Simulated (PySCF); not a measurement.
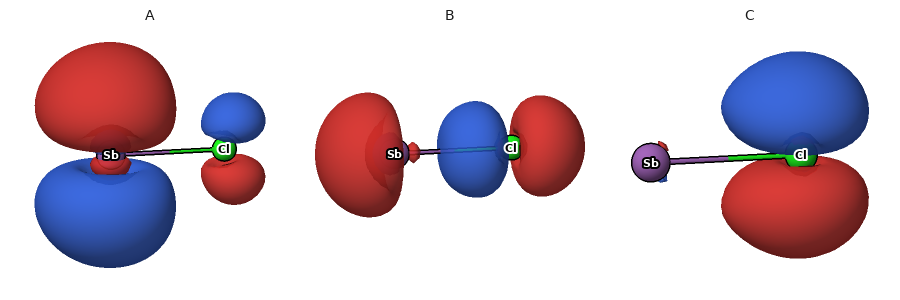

Figure. SbCl (triplet). Three frontier β-spin orbitals, each drawn at the value that holds 80 % of its norm (red and blue are the two phases), in no order; of a degenerate pair one member is drawn.

Core potentials replace the inner electrons of Sb.

Computed with PBE0/cc-pVDZ(-PP), non-relativistic Hamiltonian with scalar-relativistic core potentials where named, at a bond length of 2.376 Å (PySCF 2.14.0).

Question: Label each orbital by symmetry, say whether it is occupied, and order them by energy.

Answer: Orbital B: σ, occupied in this spin, −9.58 eV; shared between the atoms (Sb 45 %, Cl 55 %).
Orbital C: π, occupied in this spin, −9.05 eV; mainly on Cl (95 %).
Orbital A: π, empty in this spin, −2.97 eV; mainly on Sb (95 %).
